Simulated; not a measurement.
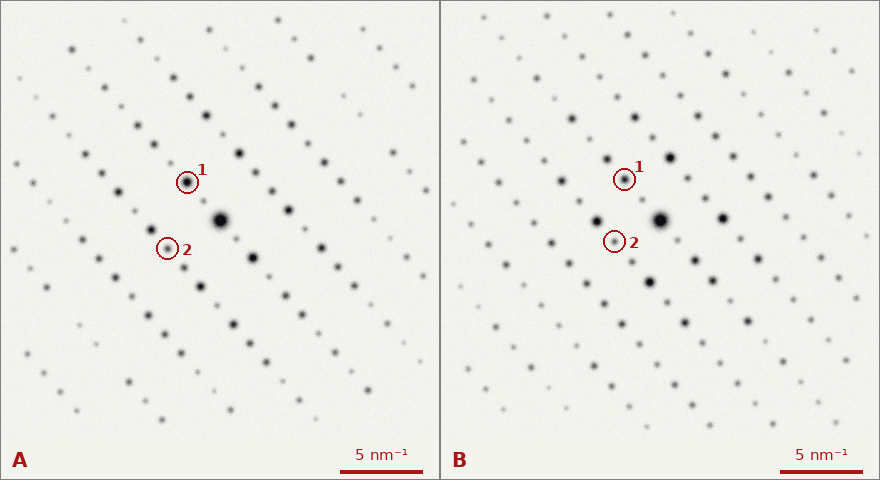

Kinematic electron diffraction patterns (200 kV, B = 0.5 Å², same scale) along [011] of the run's own cell, for the start and the end of one relaxation of GdAlO with DFT, PAW plane waves, r2scan+U. k mesh 4×4×6. The start is a generated model structure, and the relaxation ends in the nearest stationary point of its symmetry, not necessarily the ground state. Spot 1 is -2 0 0 and spot 2 is -1 -1 1 in both.

Start structure:

```
CELL_PARAMETERS angstrom
3.50797 6.07599 0.00000
-3.50797 6.07599 0.00000
0.00000 0.00000 3.82857
ATOMIC_POSITIONS crystal
Al 0.75400 0.24600 0.50000
Al 0.24600 0.00000 0.50000
Al 0.00000 0.75400 0.50000
O 0.00000 0.00000 0.00000
O 0.33330 0.33340 0.50000
O 0.66670 0.66660 0.50000
Gd 0.41250 0.58750 0.00000
Gd 0.58750 0.00000 0.00000
Gd 0.00000 0.41250 0.00000
```

Which pattern belongs to the start structure, and which to the relaxed one?

B is the start: its cell gives d(1) = 3.038 Å, d(2) = 3.239 Å and an angle of 74.5°. A is the relaxed structure, with d(1) = 3.250 Å (+7.0 %), d(2) = 2.732 Å (-15.6 %) and 77.9°.

Name reflections whose intensity changes strongly on relaxation.

3 0 0 goes from 34 to 2.3 % of the strongest spot; 4 0 0 goes from 1.9 to 18 % of the strongest spot; 6 1 -1 goes from 2.7 to 13 % of the strongest spot.

What did the relaxation do to the structure and the energy?

The volume changed by -10.0 % to 16.33 Å³ an atom; with the mean shift removed, the atoms moved by up to 0.33 Å relative to the cell; the space group stayed P-62m (No. 189); the free energy fell by 410 meV an atom. Relaxed cell: a = 7.505 Å, b = 7.506 Å, c = 3.011 Å, α = 90.00°, β = 90.00°, γ = 60.00°.

The run behind this (9 atoms in its input) took 12 min of wall time on 2 threads of Intel Xeon Platinum 8488C (Sapphire Rapids), with a peak memory of 1.4 GiB. Command: `dft run input.yaml --threads 2 --pin off --max-ram 4096MiB --backend cpu --events-out ev --progress --plain --runs-dir out`. The host was shared with other jobs. The program was a development build.
